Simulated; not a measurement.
# Pulling apart: (SiH2)4 chain with methylene thiolate ends, between Au (111) faces with adatoms, part 3 of 4

Wanted: the geometry, energy and conductance at each step of a pull.

DFT PBE, plane waves, PAW; transmission of a junction between electrodes (the session's first sound run).

So far, conductance (G₀): step 2 (the open system, displacement 0 Å) 0.00332; step 4 (displacement 0.5 Å) 0.0100.

### Step 5. Relaxation of the scattering region, displacement 1 Å

This step: DFT PBE, plane waves, PAW; relaxation of a junction, electrodes held but for their tips.

The electrodes are moved to a displacement of 1.0 Å, starting from the last relaxed geometry, with the added length put in thirds behind each tip atom and into one gap between the tips; the free atoms then relax.

The cell differs from the one that the last finished run ended in (c 27.486 → 27.986 Å).

input.yaml

```yaml
crystal:
  lattice:
    - [8.8246926292, 0.0, 0.0]
    - [4.4123463146, 7.6424079975, 0.0]
    - [0.0, 0.0, 27.9856950113]
  atoms:
    - { symbol: Au, position: [0.833333333, 0.833333333, 0.0] }
    - { symbol: Au, position: [0.833333333, 0.166666667, 0.0] }
    - { symbol: Au, position: [0.833333333, 0.5, 0.0] }
    - { symbol: Au, position: [0.166666667, 0.833333333, 0.0] }
    - { symbol: Au, position: [0.166666667, 0.166666667, 0.0] }
    - { symbol: Au, position: [0.166666667, 0.5, 0.0] }
    - { symbol: Au, position: [0.5, 0.833333333, 0.0] }
    - { symbol: Au, position: [0.5, 0.166666667, 0.0] }
    - { symbol: Au, position: [0.5, 0.5, 0.0] }
    - { symbol: Au, position: [0.944444444, 0.944444444, 0.0858216] }
    - { symbol: Au, position: [0.944444444, 0.277777778, 0.0858216] }
    - { symbol: Au, position: [0.944444444, 0.611111111, 0.0858216] }
    - { symbol: Au, position: [0.277777778, 0.944444444, 0.0858216] }
    - { symbol: Au, position: [0.277777778, 0.277777778, 0.0858216] }
    - { symbol: Au, position: [0.277777778, 0.611111111, 0.0858216] }
    - { symbol: Au, position: [0.611111111, 0.944444444, 0.0858216] }
    - { symbol: Au, position: [0.611111111, 0.277777778, 0.0858216] }
    - { symbol: Au, position: [0.611111111, 0.611111111, 0.0858216] }
    - { symbol: Au, position: [0.055555556, 0.055555556, 0.171643199] }
    - { symbol: Au, position: [0.055555556, 0.388888889, 0.171643199] }
    - { symbol: Au, position: [0.055555556, 0.722222222, 0.171643199] }
    - { symbol: Au, position: [0.388888889, 0.055555556, 0.171643199] }
    - { symbol: Au, position: [0.388888889, 0.388888889, 0.171643199] }
    - { symbol: Au, position: [0.388888889, 0.722222222, 0.171643199] }
    - { symbol: Au, position: [0.722222222, 0.055555556, 0.171643199] }
    - { symbol: Au, position: [0.722222222, 0.388888889, 0.171643199] }
    - { symbol: Au, position: [0.722222222, 0.722222222, 0.171643199] }
    - { symbol: Au, position: [0.493194052, 0.505387075, 0.255993572] }
    - { symbol: S, position: [0.916495613, 0.027470224, 0.253261261] }
    - { symbol: C, position: [0.88730189, 0.196369012, 0.303564073] }
    - { symbol: Si, position: [0.68207322, 0.285583798, 0.342420695] }
    - { symbol: Si, position: [0.730635144, 0.357343922, 0.421804568] }
    - { symbol: Si, position: [0.576112857, 0.333303722, 0.488548828] }
    - { symbol: Si, position: [0.620132898, 0.451509052, 0.560864618] }
    - { symbol: C, position: [0.528055537, 0.411893058, 0.618665243] }
    - { symbol: S, position: [0.562656783, 0.538744795, 0.665029805] }
    - { symbol: H, position: [0.002712938, 0.130331763, 0.326950152] }
    - { symbol: H, position: [0.892203799, 0.304802267, 0.279880066] }
    - { symbol: H, position: [0.607261841, 0.166898395, 0.341653448] }
    - { symbol: H, position: [0.527931633, 0.473210548, 0.325095007] }
    - { symbol: H, position: [0.701108971, 0.539696507, 0.418418133] }
    - { symbol: H, position: [0.923012979, 0.239713887, 0.430481063] }
    - { symbol: H, position: [0.636111465, 0.142337024, 0.493631913] }
    - { symbol: H, position: [0.385188211, 0.423950389, 0.476279698] }
    - { symbol: H, position: [0.812979916, 0.377226723, 0.566687847] }
    - { symbol: H, position: [0.53763213, 0.644326419, 0.552610176] }
    - { symbol: H, position: [0.388486711, 0.455107301, 0.614894815] }
    - { symbol: H, position: [0.598600717, 0.271731984, 0.627231883] }
    - { symbol: Au, position: [0.500487718, 0.492147231, 0.742168179] }
    - { symbol: Au, position: [0.277777778, 0.277777778, 0.828356801] }
    - { symbol: Au, position: [0.277777778, 0.611111111, 0.828356801] }
    - { symbol: Au, position: [0.277777778, 0.944444444, 0.828356801] }
    - { symbol: Au, position: [0.611111111, 0.277777778, 0.828356801] }
    - { symbol: Au, position: [0.611111111, 0.611111111, 0.828356801] }
    - { symbol: Au, position: [0.611111111, 0.944444444, 0.828356801] }
    - { symbol: Au, position: [0.944444444, 0.277777778, 0.828356801] }
    - { symbol: Au, position: [0.944444444, 0.611111111, 0.828356801] }
    - { symbol: Au, position: [0.944444444, 0.944444444, 0.828356801] }
    - { symbol: Au, position: [0.388888889, 0.388888889, 0.9141784] }
    - { symbol: Au, position: [0.388888889, 0.722222222, 0.9141784] }
    - { symbol: Au, position: [0.388888889, 0.055555556, 0.9141784] }
    - { symbol: Au, position: [0.722222222, 0.388888889, 0.9141784] }
    - { symbol: Au, position: [0.722222222, 0.722222222, 0.9141784] }
    - { symbol: Au, position: [0.722222222, 0.055555556, 0.9141784] }
    - { symbol: Au, position: [0.055555556, 0.388888889, 0.9141784] }
    - { symbol: Au, position: [0.055555556, 0.722222222, 0.9141784] }
    - { symbol: Au, position: [0.055555556, 0.055555556, 0.9141784] }
kpoints:
  mp_grid: { grid: [2, 2, 1] }
scf:
  occupations: { method: fermi_dirac, width: 0.1 }
hamiltonian:
  xc: pbe
relax:
  constraints:
    - { sites: [0, 1, 2, 3, 4, 5, 6, 7, 8, 9, 10, 11, 12, 13, 14, 15, 16, 17, 18, 19, 20, 21, 22, 23, 24, 25, 26, 49, 50, 51, 52, 53, 54, 55, 56, 57, 58, 59, 60, 61, 62, 63, 64, 65, 66] }
  f_tol: 0.05
  max_steps: 45
```

The run is started by

```bash
dft run input.yaml --threads 16 --pin off --max-ram 61440MiB --backend cuda --events-out ev --progress --plain --runs-dir out --max-vram 78GiB
```

Numbers of over 12 decimals in the logs are rounded to 6 here.

The log of the run:

```text
[...]
Crystal: 67 atoms, lattice volume = 1887.408 Å³
Basis set: ecut = 420 eV, 36891 PW (Γ), exchange–correlation on 120×120×384 points (8 copies of the dense FFT grid, shifted against one another)
Bands: 565, of which v1, the nominal top of the filled ones, is band 471 counted from 1 (470 counted from 0)
Symmetry: 1 space group operations
[...]
k-points: 4
[...]
- { symbol: H, position: [0.637381, 0.143494, 0.491796] }
    - { symbol: H, position: [0.388345, 0.426279, 0.475720] }
    - { symbol: H, position: [0.817806, 0.370191, 0.567533] }
    - { symbol: H, position: [0.544238, 0.639528, 0.554366] }
    - { symbol: H, position: [0.391117, 0.453661, 0.615825] }
    - { symbol: H, position: [0.598511, 0.265097, 0.627246] }
[...]
- { symbol: Au, position: [0.722222, 0.055555556, 0.9141784] }
    - { symbol: Au, position: [0.055556, 0.388889, 0.9141784] }
    - { symbol: Au, position: [0.055556, 0.722222, 0.9141784] }
    - { symbol: Au, position: [0.055556, 0.055555556, 0.9141784] }
[key lines of the parts left out:]
SCF converged after 8 iterations
```

The job ended after 6.8 s (1 × NVIDIA GB200 with 16 threads of Arm Neoverse V2, shared host; peak memory 1.7 GiB; 22 s of CPU time).

Step by step:

```csv
step,energy less that of the first step (eV),largest force component (eV/Å)
1,0.0000,2.1818
2,-0.3401,0.9746
3,-0.4177,0.2509
4,-0.4265,0.1089
5,-0.4285,0.0444
```

The atoms that moved most (Å):

```csv
atom,dx,dy,dz,length
H40,0.005,-0.130,-0.307,0.333
H37,0.000,-0.077,-0.229,0.242
C30,0.002,-0.038,-0.200,0.204
H39,0.016,-0.081,-0.164,0.184
Si31,0.006,-0.063,-0.163,0.175
Au28,0.008,-0.007,-0.165,0.165
H41,-0.018,-0.029,-0.159,0.163
H42,-0.015,-0.019,-0.142,0.144
```

By hand: the energy changes by +0.2711 eV over 0.50 Å, a mean force of 0.542 eV/Å × 1.602 = 0.87 nN, on the relaxations' thin mesh.

The largest force component on a free atom ends at 0.044 eV/Å, under the limit of 0.05. 

### Step 6. Transmission, displacement 1 Å

This step: DFT PBE, plane waves, PAW; transmission of a junction between electrodes.

The transmission is computed for this geometry in the same way.

Edit input.yaml of step 5 so:

```diff
@@ -33,24 +33,24 @@
     - { symbol: Au, position: [0.722222222, 0.722222222, 0.171643199] }
-    - { symbol: Au, position: [0.493194052, 0.505387075, 0.255993572] }
-    - { symbol: S, position: [0.916495613, 0.027470224, 0.253261261] }
-    - { symbol: C, position: [0.88730189, 0.196369012, 0.303564073] }
-    - { symbol: Si, position: [0.68207322, 0.285583798, 0.342420695] }
-    - { symbol: Si, position: [0.730635144, 0.357343922, 0.421804568] }
-    - { symbol: Si, position: [0.576112857, 0.333303722, 0.488548828] }
-    - { symbol: Si, position: [0.620132898, 0.451509052, 0.560864618] }
-    - { symbol: C, position: [0.528055537, 0.411893058, 0.618665243] }
-    - { symbol: S, position: [0.562656783, 0.538744795, 0.665029805] }
-    - { symbol: H, position: [0.002712938, 0.130331763, 0.326950152] }
-    - { symbol: H, position: [0.892203799, 0.304802267, 0.279880066] }
-    - { symbol: H, position: [0.607261841, 0.166898395, 0.341653448] }
-    - { symbol: H, position: [0.527931633, 0.473210548, 0.325095007] }
-    - { symbol: H, position: [0.701108971, 0.539696507, 0.418418133] }
-    - { symbol: H, position: [0.923012979, 0.239713887, 0.430481063] }
-    - { symbol: H, position: [0.636111465, 0.142337024, 0.493631913] }
-    - { symbol: H, position: [0.385188211, 0.423950389, 0.476279698] }
-    - { symbol: H, position: [0.812979916, 0.377226723, 0.566687847] }
-    - { symbol: H, position: [0.53763213, 0.644326419, 0.552610176] }
-    - { symbol: H, position: [0.388486711, 0.455107301, 0.614894815] }
-    - { symbol: H, position: [0.598600717, 0.271731984, 0.627231883] }
-    - { symbol: Au, position: [0.500487718, 0.492147231, 0.742168179] }
+    - { symbol: Au, position: [0.4945155473, 0.5045309461, 0.2501049479] }
+    - { symbol: S, position: [0.91411711, 0.0324545178, 0.2490686825] }
+    - { symbol: C, position: [0.8900726227, 0.191380929, 0.2964020061] }
+    - { symbol: Si, position: [0.6868974422, 0.2773137398, 0.3365909383] }
+    - { symbol: Si, position: [0.7296654567, 0.3541020117, 0.4171948547] }
+    - { symbol: Si, position: [0.5802078007, 0.3339668205, 0.4869812483] }
+    - { symbol: Si, position: [0.6248573888, 0.4465348376, 0.5615867591] }
+    - { symbol: C, position: [0.5317250533, 0.4059666596, 0.6196062894] }
+    - { symbol: S, position: [0.5711010369, 0.5246396545, 0.6679432243] }
+    - { symbol: H, position: [0.007736946, 0.1202070422, 0.3187751609] }
+    - { symbol: H, position: [0.8940422305, 0.3031708724, 0.2804742033] }
+    - { symbol: H, position: [0.6143236956, 0.1562941007, 0.335780377] }
+    - { symbol: H, position: [0.5369438926, 0.4562126925, 0.3141217726] }
+    - { symbol: H, position: [0.7009691519, 0.5359457133, 0.4127250605] }
+    - { symbol: H, position: [0.9225039374, 0.2372316786, 0.4254056466] }
+    - { symbol: H, position: [0.6373808853, 0.1434943681, 0.4917963916] }
+    - { symbol: H, position: [0.3883450574, 0.4262790612, 0.4757195717] }
+    - { symbol: H, position: [0.8178063998, 0.3701911428, 0.5675330183] }
+    - { symbol: H, position: [0.544237956, 0.6395275278, 0.5543655757] }
+    - { symbol: H, position: [0.391116646, 0.4536614606, 0.6158247507] }
+    - { symbol: H, position: [0.5985107932, 0.2650974107, 0.6272463994] }
+    - { symbol: Au, position: [0.5039481249, 0.487923286, 0.7464601516] }
     - { symbol: Au, position: [0.277777778, 0.277777778, 0.828356801] }
@@ -74,3 +74,3 @@
 kpoints:
-  mp_grid: { grid: [2, 2, 1] }
+  mp_grid: { grid: [4, 4, 1] }
 scf:
@@ -79,6 +79,10 @@
   xc: pbe
-relax:
-  constraints:
-    - { sites: [0, 1, 2, 3, 4, 5, 6, 7, 8, 9, 10, 11, 12, 13, 14, 15, 16, 17, 18, 19, 20, 21, 22, 23, 24, 25, 26, 49, 50, 51, 52, 53, 54, 55, 56, 57, 58, 59, 60, 61, 62, 63, 64, 65, 66] }
-  f_tol: 0.05
-  max_steps: 45
+output:
+  transmission:
+    leads: [[58, 8]]
+    e_range: [-0.42, 0.42]
+    de: 0.035
+    kmesh: [4, 4]
+  write_potential: true
+  write_density: true
+  volumetric_format: npy
```

The log of the run:

```text
[...]
Crystal: 67 atoms, lattice volume = 1887.408 Å³
Basis set: ecut = 420 eV, 36891 PW (Γ)
Bands: 565, of which v1, the nominal top of the filled ones, is band 471 counted from 1 (470 counted from 0)
Symmetry: 1 space group operations
[...]
k-points: 10 of 16 (time reversal used)
[...]
transmission: 123 of 410 steps passed
[...]
SCF converged after 11 iterations
[...]
--- Transmission ---
  basis      : 595 plane waves across, 41 finite elements along
  points     : 10, standing for a mesh of 4 x 4
  on the GPU : 10 of these points
[...]
filled         : 39.2 meV under the level at which it is neutral
    channels       : 7.687500e0 a spin
[...]
junction   : crystal 0 to crystal 0, 0.50 to 26.09 Å
    transmission   : 9.779780e-3 a spin
[...]
resistance     : 8.6793e-1 Ω µm² beyond half of each lead's own
```

The job ended after 2.6 min (1 × NVIDIA GB200 with 16 threads; peak memory 10 GiB).

The transmission, one spin by energy, zero at the Fermi level:

```csv
energy (eV),"transmission, one spin"
-0.420,0.014
-0.385,0.0131
-0.315,0.0119
-0.280,0.0118
-0.210,0.0131
-0.175,0.0208
-0.140,0.0167
-0.070,0.0101
-0.035,0.00981
0.000,0.00978
0.035,0.00985
0.070,0.00995
0.140,0.0103
0.175,0.0106
0.210,0.0108
0.280,0.0136
0.315,0.0185
0.385,0.0328
0.420,0.0140
```

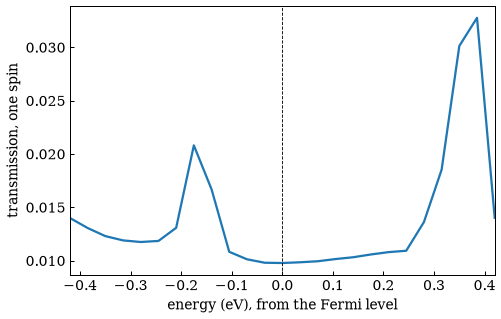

Transmission, one spin against energy.

The conductance is 0.0100 G₀. The conductance is 1.00 times that of the last run that gave one. The lead's Hamiltonian steps by 57.7 meV, which the program calls too much for a lead. The largest term of the program's error estimate is 32 %, from the k-mesh.

### Step 7. Relaxation of the scattering region, displacement 1.6 Å

This step: DFT PBE, plane waves, PAW; relaxation of a junction, electrodes held but for their tips.

The electrodes are moved to a displacement of 1.6 Å, starting from the last relaxed geometry, with the added length put in thirds behind each tip atom and into one gap between the tips; the free atoms then relax.

The cell differs from the one that the last finished run ended in (c 27.986 → 28.586 Å).

input.yaml

```yaml
crystal:
  lattice:
    - [8.8246926292, 0.0, 0.0]
    - [4.4123463146, 7.6424079975, 0.0]
    - [0.0, 0.0, 28.5856950113]
  atoms:
    - { symbol: Au, position: [0.833333333, 0.833333333, 0.0] }
    - { symbol: Au, position: [0.833333333, 0.166666667, 0.0] }
    - { symbol: Au, position: [0.833333333, 0.5, 0.0] }
    - { symbol: Au, position: [0.166666667, 0.833333333, 0.0] }
    - { symbol: Au, position: [0.166666667, 0.166666667, 0.0] }
    - { symbol: Au, position: [0.166666667, 0.5, 0.0] }
    - { symbol: Au, position: [0.5, 0.833333333, 0.0] }
    - { symbol: Au, position: [0.5, 0.166666667, 0.0] }
    - { symbol: Au, position: [0.5, 0.5, 0.0] }
    - { symbol: Au, position: [0.944444444, 0.944444444, 0.084020246] }
    - { symbol: Au, position: [0.944444444, 0.277777778, 0.084020246] }
    - { symbol: Au, position: [0.944444444, 0.611111111, 0.084020246] }
    - { symbol: Au, position: [0.277777778, 0.944444444, 0.084020246] }
    - { symbol: Au, position: [0.277777778, 0.277777778, 0.084020246] }
    - { symbol: Au, position: [0.277777778, 0.611111111, 0.084020246] }
    - { symbol: Au, position: [0.611111111, 0.944444444, 0.084020246] }
    - { symbol: Au, position: [0.611111111, 0.277777778, 0.084020246] }
    - { symbol: Au, position: [0.611111111, 0.611111111, 0.084020246] }
    - { symbol: Au, position: [0.055555556, 0.055555556, 0.168040491] }
    - { symbol: Au, position: [0.055555556, 0.388888889, 0.168040491] }
    - { symbol: Au, position: [0.055555556, 0.722222222, 0.168040491] }
    - { symbol: Au, position: [0.388888889, 0.055555556, 0.168040491] }
    - { symbol: Au, position: [0.388888889, 0.388888889, 0.168040491] }
    - { symbol: Au, position: [0.388888889, 0.722222222, 0.168040491] }
    - { symbol: Au, position: [0.722222222, 0.055555556, 0.168040491] }
    - { symbol: Au, position: [0.722222222, 0.388888889, 0.168040491] }
    - { symbol: Au, position: [0.722222222, 0.722222222, 0.168040491] }
    - { symbol: Au, position: [0.494515547, 0.504530946, 0.251851872] }
    - { symbol: S, position: [0.91411711, 0.032454518, 0.250837357] }
    - { symbol: C, position: [0.890072623, 0.191380929, 0.304173683] }
    - { symbol: Si, position: [0.686897442, 0.27731374, 0.343519069] }
    - { symbol: Si, position: [0.729665457, 0.354102012, 0.422431148] }
    - { symbol: Si, position: [0.580207801, 0.33396682, 0.490752759] }
    - { symbol: Si, position: [0.624857389, 0.446534838, 0.563792336] }
    - { symbol: C, position: [0.531725053, 0.40596666, 0.620594064] }
    - { symbol: S, position: [0.571101037, 0.524639654, 0.66791643] }
    - { symbol: H, position: [0.007736946, 0.120207042, 0.326077236] }
    - { symbol: H, position: [0.894042231, 0.303170872, 0.281583691] }
    - { symbol: H, position: [0.614323696, 0.156294101, 0.342725521] }
    - { symbol: H, position: [0.536943893, 0.456212692, 0.32152152] }
    - { symbol: H, position: [0.700969152, 0.535945713, 0.418055173] }
    - { symbol: H, position: [0.922503937, 0.237231679, 0.430469599] }
    - { symbol: H, position: [0.637380885, 0.143494368, 0.495466835] }
    - { symbol: H, position: [0.388345057, 0.426279061, 0.479727459] }
    - { symbol: H, position: [0.8178064, 0.370191143, 0.569613786] }
    - { symbol: H, position: [0.544237956, 0.639527528, 0.556722722] }
    - { symbol: H, position: [0.391116646, 0.453661461, 0.616891898] }
    - { symbol: H, position: [0.598510793, 0.265097411, 0.628073812] }
    - { symbol: Au, position: [0.503948125, 0.487923286, 0.744785325] }
    - { symbol: Au, position: [0.277777778, 0.277777778, 0.831959509] }
    - { symbol: Au, position: [0.277777778, 0.611111111, 0.831959509] }
    - { symbol: Au, position: [0.277777778, 0.944444444, 0.831959509] }
    - { symbol: Au, position: [0.611111111, 0.277777778, 0.831959509] }
    - { symbol: Au, position: [0.611111111, 0.611111111, 0.831959509] }
    - { symbol: Au, position: [0.611111111, 0.944444444, 0.831959509] }
    - { symbol: Au, position: [0.944444444, 0.277777778, 0.831959509] }
    - { symbol: Au, position: [0.944444444, 0.611111111, 0.831959509] }
    - { symbol: Au, position: [0.944444444, 0.944444444, 0.831959509] }
    - { symbol: Au, position: [0.388888889, 0.388888889, 0.915979754] }
    - { symbol: Au, position: [0.388888889, 0.722222222, 0.915979754] }
    - { symbol: Au, position: [0.388888889, 0.055555556, 0.915979754] }
    - { symbol: Au, position: [0.722222222, 0.388888889, 0.915979754] }
    - { symbol: Au, position: [0.722222222, 0.722222222, 0.915979754] }
    - { symbol: Au, position: [0.722222222, 0.055555556, 0.915979754] }
    - { symbol: Au, position: [0.055555556, 0.388888889, 0.915979754] }
    - { symbol: Au, position: [0.055555556, 0.722222222, 0.915979754] }
    - { symbol: Au, position: [0.055555556, 0.055555556, 0.915979754] }
kpoints:
  mp_grid: { grid: [2, 2, 1] }
scf:
  occupations: { method: fermi_dirac, width: 0.1 }
hamiltonian:
  xc: pbe
relax:
  constraints:
    - { sites: [0, 1, 2, 3, 4, 5, 6, 7, 8, 9, 10, 11, 12, 13, 14, 15, 16, 17, 18, 19, 20, 21, 22, 23, 24, 25, 26, 49, 50, 51, 52, 53, 54, 55, 56, 57, 58, 59, 60, 61, 62, 63, 64, 65, 66] }
  f_tol: 0.05
  max_steps: 45
```

The log of the run:

```text
[...]
Crystal: 67 atoms, lattice volume = 1927.874 Å³
Basis set: ecut = 420 eV, 37625 PW (Γ), exchange–correlation on 120×120×384 points (8 copies of the dense FFT grid, shifted against one another)
Bands: 565, of which v1, the nominal top of the filled ones, is band 471 counted from 1 (470 counted from 0)
Symmetry: 1 space group operations
[...]
k-points: 4
[...]
- { symbol: H, position: [0.642361, 0.145129, 0.492520] }
    - { symbol: H, position: [0.394024, 0.429048, 0.478596] }
    - { symbol: H, position: [0.825907, 0.361287, 0.569929] }
    - { symbol: H, position: [0.553732, 0.633767, 0.558660] }
    - { symbol: H, position: [0.398729, 0.449858, 0.618386] }
    - { symbol: H, position: [0.602964, 0.255418, 0.627642] }
[...]
- { symbol: Au, position: [0.722222222, 0.055555556, 0.915980] }
    - { symbol: Au, position: [0.055556, 0.388889, 0.915980] }
    - { symbol: Au, position: [0.055556, 0.722222, 0.915980] }
    - { symbol: Au, position: [0.055556, 0.055555556, 0.915980] }
[key lines of the parts left out:]
SCF converged after 7 iterations
```

It took 8.8 s on 1 × NVIDIA GB200 with 16 threads; peak memory 1.7 GiB; 27 s of CPU time.

Step by step:

```csv
step,energy less that of the first step (eV),largest force component (eV/Å)
1,0.0000,2.2798
2,-0.4002,1.0960
3,-0.5127,0.2598
4,-0.5266,0.1334
5,-0.5301,0.0543
6,-0.5313,0.0272
```

The atoms that moved most (Å):

```csv
atom,dx,dy,dz,length
H40,0.011,-0.101,-0.337,0.352
H37,0.019,-0.069,-0.258,0.267
H39,0.080,-0.065,-0.204,0.228
C30,0.051,0.006,-0.221,0.227
Si31,0.039,-0.016,-0.213,0.218
Au28,0.008,-0.020,-0.194,0.195
S36,0.056,-0.161,0.088,0.192
H42,0.014,0.025,-0.182,0.185
```

The largest force component on a free atom ends at 0.027 eV/Å, under the limit of 0.05. 

### Step 8. Comparing the runs

Times are for 1 × NVIDIA GB200 with 16 threads of Arm Neoverse V2, shared host. Results by setting:

```csv
no.,displacement (Å),energy at zero smearing less the lowest (eV),time,memory (GiB)
1,0.5,0,40 s,1.7
2,1,0.2711,6.8 s,1.7
3,1.6,0.7657,8.8 s,1.7
```

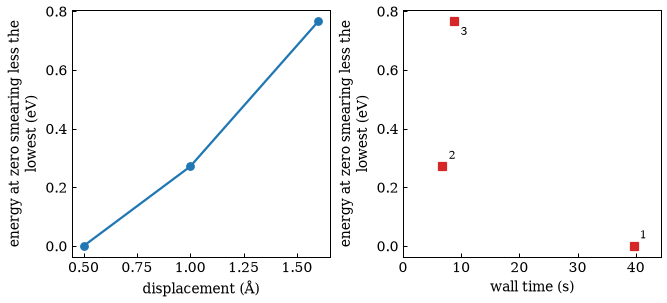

The series as plots; the last panel sets the first result against cost, with the runs numbered as in the table.

(Part 3 of 4 ends here.)

[Logs are printed without paths, hosts, clocks, repeated set-up lines and the standing remarks that a program may print on its own settings, such as how far it seeks lower states.]

[Hosts, paths, dates, database ids (printed as entryN), source tags and the programs' standing remarks are cut or masked in the printed files.]
